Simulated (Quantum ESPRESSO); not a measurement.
# SiC (6H polytype, cell built by hand): band edges, effective masses and transport, part 5 of 8

Wanted: the gap, valleys, effective masses and constant-relaxation-time transport of SiC (6H polytype, cell built by hand).

Quantum ESPRESSO 7.5; DFT PBEsol, scalar-relativistic, plane waves, GBRV ultrasoft pseudopotentials.

So far, gap on the ground-state mesh (eV): step 2 (a first look on a coarse mesh) 1.91; step 3 (relaxation) 2.01. The relaxed cell has a = 3.079, c = 15.105 Å (conventional setting).

### 6. Bands along a path

Eigenvalues along a path through the zone show the dispersion between the points of the mesh.

A path through the symmetry points, for the eye.

Input file bands.in:

```
&control
  verbosity = 'high'
   calculation = 'bands'
   prefix = 'x'
   outdir = './tmp'
   pseudo_dir = './pseudo'
/
&system
  nbnd = 42
   ibrav = 0
   nat = 12
   ntyp = 2
   ecutwfc = 45.0
   ecutrho = 270.0
   occupations = 'fixed'
/
&electrons
  diago_full_acc = .true.
  diago_thr_init = 1.0d-9
   conv_thr = 1.0d-12
   mixing_beta = 0.7
   electron_maxstep = 100
/
ATOMIC_SPECIES
 Si     28.0850  Si.upf
 C      12.0110  C.upf
CELL_PARAMETERS angstrom
     3.078603845    0.000000000    0.000000000
    -1.539301922    2.666149138    0.000000000
     0.000000000    0.000000000   15.105109465
ATOMIC_POSITIONS crystal
 Si     0.000000000   0.000000000  -0.000035801
 Si     0.333333333   0.666666667   0.166686323
 Si     0.666666667   0.333333333   0.333180140
 Si     0.000000000   0.000000000   0.499964199
 Si     0.666666667   0.333333333   0.666686323
 Si     0.333333333   0.666666667   0.833180140
 C      0.000000000   0.000000000   0.125313510
 C      0.333333333   0.666666667   0.291681486
 C      0.666666667   0.333333333   0.458174342
 C      0.000000000   0.000000000   0.625313510
 C      0.666666667   0.333333333   0.791681486
 C      0.333333333   0.666666667   0.958174342
K_POINTS crystal
 75
   0.000000000  0.000000000  0.000000000 1
   0.062500000  0.000000000  0.000000000 1
   0.125000000  0.000000000  0.000000000 1
   0.187500000  0.000000000  0.000000000 1
   0.250000000  0.000000000  0.000000000 1
   0.312500000  0.000000000  0.000000000 1
   0.375000000  0.000000000  0.000000000 1
   0.437500000  0.000000000  0.000000000 1
      [... 67 more points cut here ...]
```

Launch:

```
> OMP_NUM_THREADS=1 mpirun -n 4 pw.x -nk 4 -in bands.in > bands.out
```

The log of the run:

```text
[banner, memory and clock lines left out]
Program PWSCF v.7.5

     Atomic positions and unit cell read from directory:
     ./tmp/x.save/

     Message from routine setup:
     using ibrav=0 with symmetry is DISCOURAGED, use correct ibrav instead

     G-vector sticks info

     bravais-lattice index     =            0
     lattice parameter (alat)  =       5.8177  a.u.
     unit-cell volume          =     836.6787 (a.u.)^3
     number of atoms/cell      =           12
     number of atomic types    =            2
     number of electrons       =        48.00
     number of Kohn-Sham states=           42
     kinetic-energy cutoff     =      45.0000  Ry
     charge density cutoff     =     270.0000  Ry
     Exchange-correlation= SLA  PW   PSX  PSC
                           (   1   4  10   8   0   0   0)

     celldm(1)=   5.817718  celldm(2)=   0.000000  celldm(3)=   0.000000
     celldm(4)=   0.000000  celldm(5)=   0.000000  celldm(6)=   0.000000

     crystal axes: (cart. coord. in units of alat)
               a(1) = (   1.000000   0.000000   0.000000 )
               a(2) = (  -0.500000   0.866025   0.000000 )
               a(3) = (   0.000000   0.000000   4.906480 )

     reciprocal axes: (cart. coord. in units 2 pi/alat)
               b(1) = (  1.000000  0.577350 -0.000000 )
               b(2) = (  0.000000  1.154701  0.000000 )
               b(3) = (  0.000000 -0.000000  0.203812 )

     PseudoPot. # 1 for Si read from file:
     ./pseudo/Si.upf
     Pseudo is Ultrasoft + core correction, Zval =  4.0
     Using radial grid of  899 points,  6 beta functions with:
                l(1) =   0
                l(2) =   0
                l(3) =   1
                l(4) =   1
                l(5) =   2
                l(6) =   2
     Q(r) pseudized with  8 coefficients,  rinner =    0.900   0.900   0.900
                                                       0.900   0.900

     PseudoPot. # 2 for C  read from file:
     ./pseudo/C.upf
     Pseudo is Ultrasoft + core correction, Zval =  4.0
     Using radial grid of  721 points,  4 beta functions with:
                l(1) =   0
                l(2) =   0
                l(3) =   1
                l(4) =   1
     Q(r) pseudized with  8 coefficients,  rinner =    1.100   1.100   1.100

     atomic species   valence    mass     pseudopotential
     Si                4.00    28.08500     Si( 1.00)
     C                 4.00    12.01100     C ( 1.00)

     12 Sym. Ops. (no inversion) found ( 6 have fractional translation)

   Cartesian axes

     site n.     atom                  positions (alat units)
         1        Si     tau(   1) = (   0.0000000   0.0000000  -0.0001757  )
         2        Si     tau(   2) = (  -0.0000000   0.5773503   0.8178432  )
         3        Si     tau(   3) = (   0.5000000   0.2886751   1.6347418  )
         4        Si     tau(   4) = (   0.0000000   0.0000000   2.4530645  )
         5        Si     tau(   5) = (   0.5000000   0.2886751   3.2710834  )
         6        Si     tau(   6) = (  -0.0000000   0.5773503   4.0879820  )
         7        C      tau(   7) = (   0.0000000   0.0000000   0.6148483  )
         8        C      tau(   8) = (  -0.0000000   0.5773503   1.4311295  )
         9        C      tau(   9) = (   0.5000000   0.2886751   2.2480234  )
        10        C      tau(  10) = (   0.0000000   0.0000000   3.0680885  )
        11        C      tau(  11) = (   0.5000000   0.2886751   3.8843697  )
        12        C      tau(  12) = (  -0.0000000   0.5773503   4.7012636  )

   Crystallographic axes

     site n.     atom                  positions (cryst. coord.)
         1        Si     tau(   1) = (  0.0000000  0.0000000 -0.0000358  )
         2        Si     tau(   2) = (  0.3333333  0.6666667  0.1666863  )
         3        Si     tau(   3) = (  0.6666667  0.3333333  0.3331801  )
         4        Si     tau(   4) = (  0.0000000  0.0000000  0.4999642  )
         5        Si     tau(   5) = (  0.6666667  0.3333333  0.6666863  )
         6        Si     tau(   6) = (  0.3333333  0.6666667  0.8331801  )
         7        C      tau(   7) = (  0.0000000  0.0000000  0.1253135  )
         8        C      tau(   8) = (  0.3333333  0.6666667  0.2916815  )
         9        C      tau(   9) = (  0.6666667  0.3333333  0.4581743  )
        10        C      tau(  10) = (  0.0000000  0.0000000  0.6253135  )
        11        C      tau(  11) = (  0.6666667  0.3333333  0.7916815  )
        12        C      tau(  12) = (  0.3333333  0.6666667  0.9581743  )

     number of k points=    75
                       cart. coord. in units 2pi/alat
        k(    1) = (   0.0000000   0.0000000   0.0000000), wk =   0.0266667
        k(    2) = (   0.0625000   0.0360844   0.0000000), wk =   0.0266667
        k(    3) = (   0.1250000   0.0721688   0.0000000), wk =   0.0266667
        k(    4) = (   0.1875000   0.1082532   0.0000000), wk =   0.0266667
        k(    5) = (   0.2500000   0.1443376   0.0000000), wk =   0.0266667
        k(    6) = (   0.3125000   0.1804220   0.0000000), wk =   0.0266667
        [...]

                       cryst. coord.
        k(    1) = (   0.0000000   0.0000000   0.0000000), wk =   0.0266667
        k(    2) = (   0.0625000   0.0000000   0.0000000), wk =   0.0266667
        k(    3) = (   0.1250000   0.0000000   0.0000000), wk =   0.0266667
        k(    4) = (   0.1875000   0.0000000   0.0000000), wk =   0.0266667
        k(    5) = (   0.2500000   0.0000000   0.0000000), wk =   0.0266667
        k(    6) = (   0.3125000   0.0000000   0.0000000), wk =   0.0266667
        [...]

     Dense  grid:    62741 G-vectors     FFT dimensions: (  32,  32, 150)

     Smooth grid:    34261 G-vectors     FFT dimensions: (  25,  25, 128)

     Dynamical RAM for                 wfc:       2.73 MB

     Dynamical RAM for     wfc (w. buffer):       2.73 MB

     Dynamical RAM for           str. fact:       1.91 MB

     Dynamical RAM for           local pot:       0.00 MB

     Dynamical RAM for          nlocal pot:      10.15 MB

     Dynamical RAM for                qrad:       2.64 MB

     Dynamical RAM for          rho,v,vnew:       6.39 MB

     Dynamical RAM for           G-vectors:       3.85 MB

     Dynamical RAM for          h,s,v(r/c):       0.32 MB

     Dynamical RAM for          <psi|beta>:       0.10 MB

     Dynamical RAM for                 psi:       5.47 MB

     Dynamical RAM for                hpsi:       5.47 MB

     Dynamical RAM for                spsi:       5.47 MB

     Dynamical RAM for      wfcinit/wfcrot:       5.51 MB

     Dynamical RAM for           addusdens:      46.67 MB

     The potential is recalculated from file :
     ./tmp/x.save/charge-density

     Starting wfcs are   48 randomized atomic wfcs

     Band Structure Calculation
     Davidson diagonalization with overlap

     Computing kpt #:     1  of    19 on this pool

     Computing kpt #:     2  of    19 on this pool

     Computing kpt #:     3  of    19 on this pool

     Computing kpt #:     4  of    19 on this pool

     Computing kpt #:     5  of    19 on this pool

     Computing kpt #:     6  of    19 on this pool

     Computing kpt #:     7  of    19 on this pool

     Computing kpt #:     8  of    19 on this pool

     Computing kpt #:     9  of    19 on this pool

     Computing kpt #:    10  of    19 on this pool

     Computing kpt #:    11  of    19 on this pool

     Computing kpt #:    12  of    19 on this pool

     Computing kpt #:    13  of    19 on this pool

     Computing kpt #:    14  of    19 on this pool

     Computing kpt #:    15  of    19 on this pool

     Computing kpt #:    16  of    19 on this pool

     Computing kpt #:    17  of    19 on this pool

     Computing kpt #:    18  of    19 on this pool

     Computing kpt #:    19  of    19 on this pool

     ethr =  1.00E-09,  avg # of iterations = 51.8

     End of band structure calculation

          k = 0.0000 0.0000 0.0000 (  4261 PWs)   bands (ev):

    -6.0197  -5.4955  -5.4600  -3.9541  -3.9257  -2.4108   0.8072   3.1841
     3.2217   7.0235   7.0496   8.3110   8.3110   8.4983   8.4983   8.6082
     8.6082   9.0786   9.0786   9.1596   9.1596   9.4281   9.4641   9.4641
    14.5913  14.7593  15.1710  15.6817  15.7355  16.0736  16.3101  16.3101
    16.5443  16.5443  16.7614  16.8426  16.8426  17.0009  17.0009  17.3545
    17.3545  17.4956

          k = 0.0625 0.0361 0.0000 (  4273 PWs)   bands (ev):

    -5.9515  -5.4282  -5.3925  -3.8901  -3.8615  -2.3531   0.8702   3.2296
     3.2675   7.0031   7.0336   7.9021   8.1384   8.1678   8.2445   8.3912
     8.4830   8.8156   8.9001   9.0271   9.0968   9.2027   9.3835   9.4397
    14.8192  14.9929  15.3186  15.7929  15.8617  16.0639  16.1530  16.3428
    16.4759  16.6341  16.6937  16.8333  16.8770  16.9806  17.1043  17.1329
    17.5094  17.6061

          k = 0.1250 0.0722 0.0000 (  4253 PWs)   bands (ev):

    -5.7476  -5.2274  -5.1910  -3.6994  -3.6706  -2.1827   1.0565   3.3556
     3.3939   6.7789   6.8580   6.9472   7.3484   7.4222   7.8273   8.1102
     8.1755   8.1790   8.2358   8.5652   8.8607   8.9102   9.2552   9.3418
    14.6281  14.9679  15.0380  15.6609  15.9068  16.0831  16.3693  16.4740
    16.6741  16.8281  16.9461  17.0299  17.0310  17.2753  17.4785  17.5129
    17.7151  17.7417

          k = 0.1875 0.1083 0.0000 (  4245 PWs)   bands (ev):

    -5.4111  -4.8965  -4.8587  -3.3875  -3.3580  -1.9092   1.3557   3.5130
     3.5489   5.7242   5.9091   6.0290   6.6369   6.7046   7.3909   7.4173
     7.7063   7.7460   7.7944   7.9782   8.6018   8.6376   9.0389   9.1598
    13.8163  14.1806  14.3578  15.0391  15.6115  16.1212  16.4377  16.7281
    16.9728  17.1007  17.1795  17.5595  17.5815  17.6597  17.8249  17.9021
    18.1615  18.6093

     [... levels at further points cut ...]
          k = 0.3333 0.5774 0.0000 (  4290 PWs)   bands (ev):

    -1.4329  -1.4329  -1.3083  -1.2896  -1.2528  -1.2528   1.9292   1.9292
     1.9848   2.3291   2.6605   2.6605   3.3839   3.3839   3.7248   4.6564
     4.8541   4.8541   6.0649   6.0649   6.2685   7.2309   7.3770   7.3770
    12.8308  12.8308  13.1322  14.4506  15.5793  15.5793  16.0210  16.0210
    17.2027  18.5023  18.6285  18.6285  19.6653  19.7072  19.7072  20.0044
    20.0044  20.1148

     XML data file, pseudopotentials, collected wavefunctions
```

The job ended after 68 s (4 MPI ranks of Arm Neoverse V1, shared host; peak memory 0.1 GiB; 4.5 min of CPU time).

Electronic bands along the path, in eV, zero at the Fermi or highest occupied level of the dense run; v1 is the highest filled band, c1 the lowest empty one:

```
    point     v4     v3     v2     v1    c1    c2    c3    c4
        Γ  -0.30  -0.04   0.00   0.00  5.13  5.29  5.71  6.22
        M  -1.83  -1.80  -1.68  -1.11  1.92  2.11  3.10  3.79
        K  -3.20  -2.23  -2.09  -2.09  3.37  3.37  3.67  4.99
        Γ  -0.30  -0.04   0.00   0.00  5.13  5.29  5.71  6.22
        A  -0.10  -0.10  -0.10  -0.10  5.19  5.19  5.94  5.94
        L  -1.73  -1.73  -1.32  -1.32  1.96  1.96  3.33  3.33
        H  -2.67  -2.67  -2.28  -2.28  3.55  3.55  4.25  4.25
        A  -0.10  -0.10  -0.10  -0.10  5.19  5.19  5.94  5.94
jump to L  -1.73  -1.73  -1.32  -1.32  1.96  1.96  3.33  3.33
        M  -1.83  -1.80  -1.68  -1.11  1.92  2.11  3.10  3.79
jump to H  -2.67  -2.67  -2.28  -2.28  3.55  3.55  4.25  4.25
        K  -3.20  -2.23  -2.09  -2.09  3.37  3.37  3.67  4.99
```

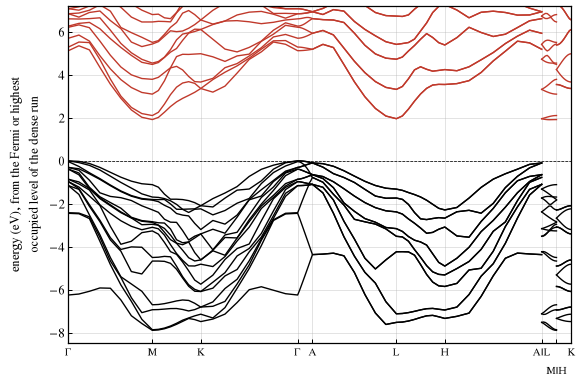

Electronic bands along the path; lines of filled and empty bands in two colours.

On this path the gap is indirect, 1.92 eV, with the valence top at Γ and the conduction bottom between L and M. The least direct gap is 3.03 eV.

(Part 5 of 8 ends here.)

[Launcher and loader lines and one remark on files are left out of these logs.]

[Logs are printed without paths, hosts, clocks, repeated set-up lines and the standing remarks that a program may print on its own settings, such as how far it seeks lower states.]

[Hosts, paths, dates, database ids (printed as entryN), source tags and the programs' standing remarks are cut or masked in the printed files.]
